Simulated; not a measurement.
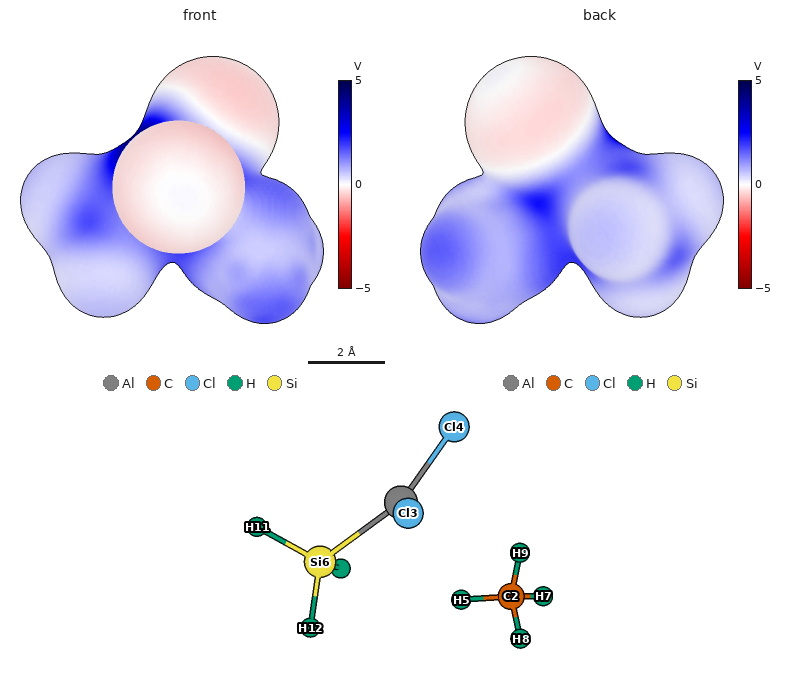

AlCl2H3Si···CH4. The molecular electrostatic potential painted on the density surface at 0.004 e/bohr³, seen from the front and from behind; red is negative and blue positive. The bare structure is drawn below in the same view.

The product side of a reaction path; geometry: PBE0-D4/def2-TZVP.

These are results of RKS PBE0-D4/def2-TZVPP, not measurements.

```xyz
12

Al   -0.9272   -0.1923   -0.9858
C     0.7927   -1.4744    1.1419
Cl   -0.0426   -1.3722   -2.4762
Cl   -2.6732   -0.9370   -0.0952
H     0.7258   -0.4156    0.8635
Si   -0.2006    2.0963   -0.6025
H     0.5142   -1.5615    2.1907
H     1.8205   -1.7964    0.9833
H     0.1294   -2.1046    0.5472
H    -0.5230    2.5203    0.7873
H    -0.8849    3.0205   -1.5480
H     1.2688    2.2172   -0.8063
```

**Which sites attract a positive test charge, and which a negative one?**

A positive charge is drawn to the negative regions and a negative charge to the positive ones. The most negative region (about −0.5 V) lies over Cl3 and Cl4, the most positive (about +4.2 V) over Al1.

Run time: the PBE0-D4/def2-TZVPP run behind this (12 atoms in its input) took 3.2 s on 8 threads of AMD EPYC 7R43. Command: `dft run in.yaml --threads 8 --pin off --events-out ev --progress --plain --max-ram 19148MiB`. The host was shared with other jobs. The program was a development build.
